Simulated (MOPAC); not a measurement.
Geometry relaxation, with input and output: P₂H₄ (part 1 of 2)

System: P₂H₄.
Method: PM6-D3H4, closed shell, dispersion D3H4 (MOPAC 23.2.5).

The atoms were displaced at random from an optimised geometry.

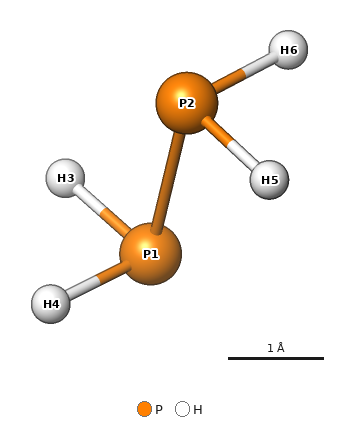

The input geometry (ball-and-stick view, seen at a tilt; atoms are numbered from 1 in the order of the input). Bond lengths as drawn: H–P 1.40 to 1.45 Å and P–P 2.15 Å.

**Input (mol.mop)**
```
GNORM=0.5 CYCLES=300 SINGLET LBFGS GRADIENTS PM6-D3H4 THREADS=1 AUX(PRECISION=6)
optimise of H4P2

P     -0.278781 +1    -0.186900 +1    -1.005870 +1
P      0.275137 +1     0.161797 +1     1.045590 +1
H     -1.653200 +1     0.047618 +1    -0.741995 +1
H     -0.439642 +1    -1.564557 +1    -0.812366 +1
H      1.633068 +1    -0.098932 +1     0.779569 +1
H      0.407898 +1     1.594097 +1     0.846405 +1
```

Run on 1 thread of Intel Xeon (Sapphire Rapids), 128 GiB of memory available, shared host.

Run as:
```bash
mopac mol.mop
```

**The program's output**
```
MOPAC v23.2.5
PM6-D3H4 CALCULATION RESULTS

 *  PM6-D3H4   - CORRECT DISPERSION AND HYDROGEN BOND TERMS USING THE D3H4 METHOD
 *  SINGLET    - SPIN STATE DEFINED AS A SINGLET
 *  LBFGS      - USE THE LBFGS GEOMETRY OPTIMIZER
 *  THREADS=1  - MULTI-THREADING NOT USED
 *  CYCLES=    - DO A MAXIMUM OF 300 STEPS
 *  GNORM      - EXIT WHEN GRADIENT NORM DROPS BELOW 0.500
 *  AUX        - OUTPUT AUXILIARY INFORMATION
 *  GRADIENTS  - ALL GRADIENTS TO BE PRINTED
GNORM=0.5 CYCLES=300 SINGLET LBFGS GRADIENTS PM6-D3H4 THREADS=1 AUX(PRECISION=6)
 optimise of H4P2

   ATOM   CHEMICAL          X               Y               Z
  NUMBER   SYMBOL      (ANGSTROMS)     (ANGSTROMS)     (ANGSTROMS)

     1       P         -0.27878100  *  -0.18690000  *  -1.00587000  *
     2       P          0.27513700  *   0.16179700  *   1.04559000  *
     3       H         -1.65320000  *   0.04761800  *  -0.74199500  *
     4       H         -0.43964200  *  -1.56455700  *  -0.81236600  *
     5       H          1.63306800  *  -0.09893200  *   0.77956900  *
     6       H          0.40789800  *   1.59409700  *   0.84640500  *

          CARTESIAN COORDINATES

    NO.       ATOM           X           Y           Z

     1         P         -0.2788     -0.1869     -1.0059
     2         P          0.2751      0.1618      1.0456
     3         H         -1.6532      0.0476     -0.7420
     4         H         -0.4396     -1.5646     -0.8124
     5         H          1.6331     -0.0989      0.7796
     6         H          0.4079      1.5941      0.8464

           Empirical Formula: H4 P2  =     6 atoms

      MOLECULAR POINT GROUP   :   C2h

 SINGLET STATE CALCULATION

      RHF CALCULATION, NO. OF DOUBLY OCCUPIED LEVELS = 7

          Geometry optimization using L-BFGS
 CYCLE:     1 TIME:   0.004 TIME LEFT:  2.00D  GRAD.:    97.912 HEAT:  7.159115
 CYCLE:     2 TIME:   0.004 TIME LEFT:  2.00D  GRAD.:    97.032 HEAT:  7.063687
 CYCLE:     3 TIME:   0.004 TIME LEFT:  2.00D  GRAD.:    45.681 HEAT: -1.243681
 CYCLE:     4 TIME:   0.000 TIME LEFT:  2.00D  GRAD.:    97.028 HEAT:  7.063556
 CYCLE:     5 TIME:   0.004 TIME LEFT:  2.00D  GRAD.:    55.597 HEAT:  2.648982
 CYCLE:     6 TIME:   0.000 TIME LEFT:  2.00D  GRAD.:    62.398 HEAT:-0.5568696
 CYCLE:     7 TIME:   0.004 TIME LEFT:  2.00D  GRAD.:    59.979 HEAT: -2.241215
 CYCLE:     8 TIME:   0.004 TIME LEFT:  2.00D  GRAD.:    50.362 HEAT: -3.183234
 CYCLE:     9 TIME:   0.000 TIME LEFT:  2.00D  GRAD.:    35.382 HEAT: -3.714146
 CYCLE:    10 TIME:   0.004 TIME LEFT:  2.00D  GRAD.:    29.530 HEAT: -3.900171
 CYCLE:    11 TIME:   0.000 TIME LEFT:  2.00D  GRAD.:    23.594 HEAT: -4.227044
 CYCLE:    12 TIME:   0.004 TIME LEFT:  2.00D  GRAD.:    20.177 HEAT: -4.720800
 CYCLE:    13 TIME:   0.000 TIME LEFT:  2.00D  GRAD.:    15.755 HEAT: -5.183923
 CYCLE:    14 TIME:   0.004 TIME LEFT:  2.00D  GRAD.:    34.923 HEAT: -5.026453
 CYCLE:    15 TIME:   0.004 TIME LEFT:  2.00D  GRAD.:    13.982 HEAT: -5.448782
 CYCLE:    16 TIME:   0.000 TIME LEFT:  2.00D  GRAD.:    13.054 HEAT: -5.530533
 CYCLE:    17 TIME:   0.004 TIME LEFT:  2.00D  GRAD.:    11.030 HEAT: -5.778050
 CYCLE:    18 TIME:   0.000 TIME LEFT:  2.00D  GRAD.:    15.459 HEAT: -5.845727
 CYCLE:    19 TIME:   0.004 TIME LEFT:  2.00D  GRAD.:     3.989 HEAT: -5.966513
 CYCLE:    20 TIME:   0.004 TIME LEFT:  2.00D  GRAD.:     3.717 HEAT: -5.995949
 CYCLE:    21 TIME:   0.000 TIME LEFT:  2.00D  GRAD.:     4.473 HEAT: -6.035455
 CYCLE:    22 TIME:   0.004 TIME LEFT:  2.00D  GRAD.:     6.462 HEAT: -6.077106
 CYCLE:    23 TIME:   0.000 TIME LEFT:  2.00D  GRAD.:     6.371 HEAT: -6.074820
 CYCLE:    24 TIME:   0.004 TIME LEFT:  2.00D  GRAD.:     0.871 HEAT: -6.100184
 CYCLE:    25 TIME:   0.004 TIME LEFT:  2.00D  GRAD.:     0.633 HEAT: -6.101067
 CYCLE:    26 TIME:   0.000 TIME LEFT:  2.00D  GRAD.:     0.726 HEAT: -6.102872
 CYCLE:    27 TIME:   0.004 TIME LEFT:  2.00D  GRAD.:     1.810 HEAT: -6.105866
 CYCLE:    28 TIME:   0.000 TIME LEFT:  2.00D  GRAD.:     1.260 HEAT: -6.109710
 CYCLE:    29 TIME:   0.004 TIME LEFT:  2.00D  GRAD.:     1.321 HEAT: -6.115384
 CYCLE:    30 TIME:   0.004 TIME LEFT:  2.00D  GRAD.:     1.442 HEAT: -6.121011
 CYCLE:    31 TIME:   0.000 TIME LEFT:  2.00D  GRAD.:     4.055 HEAT: -6.119985
 CYCLE:    32 TIME:   0.004 TIME LEFT:  2.00D  GRAD.:     0.894 HEAT: -6.126508
 CYCLE:    33 TIME:   0.000 TIME LEFT:  2.00D  GRAD.:     0.403 HEAT: -6.127303

 -------------------------------------------------------------------------------
 GNORM=0.5 CYCLES=300 SINGLET LBFGS GRADIENTS PM6-D3H4 THREADS=1 AUX(PRECISION=6)
 optimise of H4P2

     HERBERTS TEST WAS SATISFIED IN BFGS
     SCF FIELD WAS ACHIEVED

                              PM6-D3H4 CALCULATION

          FINAL HEAT OF FORMATION =         -6.12730 KCAL/MOL =     -25.63664 KJ/MOL

          COSMO AREA              =         93.52 SQUARE ANGSTROMS
          COSMO VOLUME            =         76.52 CUBIC ANGSTROMS

          GRADIENT NORM           =          0.40307          =       0.16455 PER ATOM
          IONIZATION POTENTIAL    =          8.867640 EV
          HOMO LUMO ENERGIES (EV) =         -8.868  2.154
          NO. OF FILLED LEVELS    =          7
          MOLECULAR WEIGHT        =         65.9791         POINT GROUP:  C2h

          MOLECULAR DIMENSIONS (Angstroms)

            Atom       Atom       Distance
            H     6    H     4     3.96977
            H     5    H     3     3.71079
            P     2    P     1     1.20368

          SCF CALCULATIONS        =         34

          WALL-CLOCK TIME         =      0.086 SECONDS
          COMPUTATION TIME        =      0.057 SECONDS

          LARGEST ATOMIC GRADIENTS

          Atom     Label                     Cartesian Gradients           Cartesian Coordinates       |Gradient|
                                           X          Y          Z        X          Y          Z

             2       P                   0.085      0.123      0.209    0.38445    0.26011    1.02046      0.257
             3       H                  -0.138     -0.031     -0.136   -1.80964    0.08358   -0.81595      0.196
             4       H                  -0.054     -0.043     -0.127   -0.46430   -1.72532   -0.86376      0.145
             6       H                   0.115     -0.030      0.050    0.45233    1.71178    0.89839      0.129
             1       P                   0.011     -0.103      0.037   -0.40501   -0.27286   -0.98097      0.110
             5       H                  -0.018      0.084     -0.033    1.78666   -0.10416    0.85317      0.092

       FINAL  POINT  AND  DERIVATIVES

   PARAMETER     ATOM    TYPE            VALUE        GRADIENT
      1          1  P    CARTESIAN X    -0.405007      0.010691  KCAL/ANGSTROM
      2          1  P    CARTESIAN Y    -0.272860     -0.102627  KCAL/ANGSTROM
      3          1  P    CARTESIAN Z    -0.980974      0.036961  KCAL/ANGSTROM
      4          2  P    CARTESIAN X     0.384450      0.084915  KCAL/ANGSTROM
      5          2  P    CARTESIAN Y     0.260114      0.122821  KCAL/ANGSTROM
      6          2  P    CARTESIAN Z     1.020458      0.208888  KCAL/ANGSTROM
      7          3  H    CARTESIAN X    -1.809645     -0.138365  KCAL/ANGSTROM
      8          3  H    CARTESIAN Y     0.083579     -0.030701  KCAL/ANGSTROM
      9          3  H    CARTESIAN Z    -0.815952     -0.135892  KCAL/ANGSTROM
     10          4  H    CARTESIAN X    -0.464303     -0.054270  KCAL/ANGSTROM
     11          4  H    CARTESIAN Y    -1.725324     -0.043040  KCAL/ANGSTROM
     12          4  H    CARTESIAN Z    -0.863763     -0.127216  KCAL/ANGSTROM
     13          5  H    CARTESIAN X     1.786656     -0.017797  KCAL/ANGSTROM
     14          5  H    CARTESIAN Y    -0.104164      0.083619  KCAL/ANGSTROM
     15          5  H    CARTESIAN Z     0.853170     -0.032853  KCAL/ANGSTROM
     16          6  H    CARTESIAN X     0.452329      0.114828  KCAL/ANGSTROM
     17          6  H    CARTESIAN Y     1.711778     -0.030073  KCAL/ANGSTROM
     18          6  H    CARTESIAN Z     0.898395      0.050112  KCAL/ANGSTROM

   ATOM   CHEMICAL          X               Y               Z
  NUMBER   SYMBOL      (ANGSTROMS)     (ANGSTROMS)     (ANGSTROMS)

     1       P         -0.40500700  *  -0.27285988  *  -0.98097444  *
     2       P          0.38445024  *   0.26011350  *   1.02045771  *
     3       H         -1.80964470  *   0.08357891  *  -0.81595158  *
     4       H         -0.46430342  *  -1.72532357  *  -0.86376345  *
     5       H          1.78665633  *  -0.10416410  *   0.85317024  *
     6       H          0.45232855  *   1.71177813  *   0.89839451  *

                             CARTESIAN COORDINATES

   1    P       -0.405007003    -0.272859879    -0.980974444
   2    P        0.384450237     0.260113503     1.020457711
   3    H       -1.809644698     0.083578914    -0.815951576
   4    H       -0.464303416    -1.725323566    -0.863763446
   5    H        1.786656327    -0.104164101     0.853170241
   6    H        0.452328553     1.711778129     0.898394513

           Empirical Formula: H4 P2  =     6 atoms

      MOLECULAR POINT GROUP   :   C2h

                  EIGENVALUES
 -22.59466 -19.99424 -15.49551 -13.68812 -13.14261 -11.43640  -8.86764   2.15409
   3.58737   3.97470   4.33224   4.43188 128.27780 128.46336 131.29424 131.84256
 134.78190 137.28631 140.01286 140.34720 142.97332 143.12686

              NET ATOMIC CHARGES AND DIPOLE CONTRIBUTIONS

  ATOM NO.   TYPE          CHARGE      No. of ELECS.   s-Pop       p-Pop       d-Pop
    1          P          -0.087622        5.0876     1.63485     3.43666     0.01612
    2          P          -0.086930        5.0869     1.63540     3.43543     0.01611
    3          H           0.043705        0.9563     0.95629
    4          H           0.043649        0.9564     0.95635
    5          H           0.043556        0.9564     0.95644
    6          H           0.043642        0.9564     0.95636
 DIPOLE           X         Y         Z       TOTAL
 POINT-CHG.     0.001    -0.001     0.001     0.002
 HYBRID         0.003    -0.008    -0.002     0.009
 SUM            0.004    -0.009    -0.001     0.010

          ATOMIC ORBITAL ELECTRON POPULATIONS

     Atom    s        px        py        pz      x^2-y^2     xz        z^2       yz        xy
    1  P   1.63485   1.12672   1.08021   1.22973   0.00488   0.00292   0.00509   0.00227   0.00096
    2  P   1.63540   1.12717   1.07852   1.22973   0.00484   0.00291   0.00509   0.00228   0.00099
    3  H   0.95629
    4  H   0.95635
    5  H   0.95644
    6  H   0.95636

 *                    *
 * JOB ENDED NORMALLY *
 *                    *

 TOTAL JOB TIME:             0.09 SECONDS

 == MOPAC DONE ==
```

**Trajectory as extended XYZ (Å, eV, eV/Å), 33 frames, from step=0 to step=32**
```
6
Properties=species:S:1:pos:R:3:forces:R:3 step=0 energy=0.31045
P    -0.2788   -0.1869   -1.0059   -0.3326   0.4046  -1.3257
P     0.2751    0.1618    1.0456    0.0435   1.1225   1.2162
H    -1.6532    0.0476   -0.7420   -1.5506   0.7701  -0.4570
H    -0.4396   -1.5646   -0.8124    0.2321  -2.2397  -0.4415
H     1.6331   -0.0989    0.7796    1.8441  -0.6624   0.4194
H     0.4079    1.5941    0.8464   -0.2366   0.6049   0.5885
6
Properties=species:S:1:pos:R:3:forces:R:3 step=1 energy=0.30631
P    -0.2789   -0.1868   -1.0062   -0.3385   0.3903  -1.3054
P     0.2751    0.1621    1.0459    0.0529   1.1127   1.1970
H    -1.6536    0.0478   -0.7421   -1.5398   0.7670  -0.4581
H    -0.4396   -1.5651   -0.8125    0.2336  -2.2183  -0.4427
H     1.6335   -0.0991    0.7797    1.8274  -0.6584   0.4215
H     0.4078    1.5942    0.8465   -0.2355   0.6067   0.5877
6
Properties=species:S:1:pos:R:3:forces:R:3 step=2 energy=-0.05393
P    -0.3076   -0.1945   -1.0335   -0.6631  -0.5879   0.7597
P     0.2960    0.1999    1.0698    0.6309   0.0671  -0.7363
H    -1.7113    0.0809   -0.7676   -0.3555   0.3149  -0.4789
H    -0.4248   -1.6368   -0.8375    0.2194  -0.2360  -0.4616
H     1.6942   -0.1250    0.8051    0.2240  -0.1462   0.5034
H     0.3980    1.6286    0.8750   -0.0557   0.5881   0.4137
6
Properties=species:S:1:pos:R:3:forces:R:3 step=3 energy=0.30630
P    -0.2789   -0.1868   -1.0062   -0.3379   0.3909  -1.3058
P     0.2751    0.1621    1.0459    0.0527   1.1124   1.1966
H    -1.6536    0.0478   -0.7421   -1.5401   0.7667  -0.4577
H    -0.4396   -1.5651   -0.8125    0.2334  -2.2184  -0.4422
H     1.6335   -0.0991    0.7797    1.8272  -0.6584   0.4214
H     0.4078    1.5942    0.8465   -0.2353   0.6069   0.5877
6
Properties=species:S:1:pos:R:3:forces:R:3 step=4 energy=0.11487
P    -0.2824   -0.1792   -1.0278   -0.7968  -0.5415   0.0150
P     0.2756    0.1784    1.0633    0.6341   0.5221  -0.0144
H    -1.6785    0.0589   -0.7481   -0.7854   0.5613  -0.5507
H    -0.4363   -1.5999   -0.8177    0.3251  -0.8315  -0.5457
H     1.6614   -0.1095    0.7860    0.7895  -0.3965   0.5527
H     0.4047    1.6044    0.8557   -0.1663   0.6861   0.5431
6
Properties=species:S:1:pos:R:3:forces:R:3 step=5 energy=-0.02415
P    -0.2949   -0.1846   -1.0454   -1.6039  -1.0934   0.6418
P     0.3015    0.1890    1.0442    0.3951   0.9859  -0.2566
H    -1.7304    0.0739   -0.7588    0.3995   0.2265  -0.6329
H    -0.4261   -1.6437   -0.8204    0.2955   0.2498  -0.6100
H     1.6903   -0.1302    0.8098    0.6051  -0.2235   0.4026
H     0.4040    1.6488    0.8819   -0.0914  -0.1453   0.4550
6
Properties=species:S:1:pos:R:3:forces:R:3 step=6 energy=-0.09719
P    -0.3243   -0.1923   -1.0645   -1.4213  -1.2765   0.7970
P     0.3151    0.2170    1.0068    0.7084   0.5226  -0.0826
H    -1.7595    0.0709   -0.7637    0.5123   0.1288  -0.5939
H    -0.4194   -1.6662   -0.8090    0.2301   0.6741  -0.6402
H     1.7215   -0.1518    0.8301   -0.0417   0.0439   0.2912
H     0.4111    1.6755    0.9115    0.0122  -0.0928   0.2286
6
Properties=species:S:1:pos:R:3:forces:R:3 step=7 energy=-0.13804
P    -0.3695   -0.2185   -1.0946   -0.8086  -0.6549   1.3082
P     0.3556    0.2435    0.9632   -0.3241   0.6556  -0.1978
H    -1.7942    0.0528   -0.7686    0.4876   0.0757  -0.4908
H    -0.4149   -1.6708   -0.7883    0.1083   0.3587  -0.5994
H     1.7331   -0.1693    0.8537    0.4387   0.0271   0.0081
H     0.4344    1.7155    0.9459    0.0982  -0.4621  -0.0284
6
Properties=species:S:1:pos:R:3:forces:R:3 step=8 energy=-0.16106
P    -0.3795   -0.2235   -1.0800   -0.7751  -0.5287   0.4856
P     0.3478    0.2579    0.9401    0.4069   0.3511   0.5595
H    -1.8001    0.0396   -0.7709    0.2760   0.1294  -0.4123
H    -0.4171   -1.6666   -0.7820    0.1128   0.0954  -0.5114
H     1.7424   -0.1719    0.8540   -0.0857   0.1539  -0.0020
H     0.4510    1.7177    0.9501    0.0652  -0.2011  -0.1193
6
Properties=species:S:1:pos:R:3:forces:R:3 step=9 energy=-0.16913
P    -0.3823   -0.2231   -1.0756   -0.5982  -0.4823   0.4508
P     0.3477    0.2602    0.9450    0.2717   0.2451   0.5030
H    -1.7969    0.0329   -0.7711    0.0850   0.1849  -0.3685
H    -0.4194   -1.6629   -0.7807    0.1274  -0.0051  -0.4906
H     1.7366   -0.1673    0.8491    0.0615   0.0852   0.0074
H     0.4588    1.7133    0.9446    0.0527  -0.0278  -0.1021
6
Properties=species:S:1:pos:R:3:forces:R:3 step=10 energy=-0.18330
P    -0.3936   -0.2266   -1.0643   -0.3228  -0.3397   0.4110
P     0.3494    0.2682    0.9538    0.1089   0.1978   0.3819
H    -1.8030    0.0166   -0.7743   -0.1486   0.2506  -0.2798
H    -0.4230   -1.6609   -0.7774    0.1421  -0.1737  -0.4309
H     1.7306   -0.1602    0.8395    0.2150  -0.0140   0.0142
H     0.4841    1.7159    0.9340    0.0054   0.0790  -0.0965
6
Properties=species:S:1:pos:R:3:forces:R:3 step=11 energy=-0.20471
P    -0.4154   -0.2339   -1.0396   -0.1127  -0.2028   0.3606
P     0.3546    0.2886    0.9688   -0.0328   0.1184   0.2034
H    -1.8283   -0.0115   -0.7816   -0.2476   0.2883  -0.1555
H    -0.4268   -1.6674   -0.7728    0.1580  -0.2465  -0.3315
H     1.7257   -0.1508    0.8227    0.3123  -0.1277   0.0296
H     0.5347    1.7281    0.9138   -0.0773   0.1703  -0.1065
```
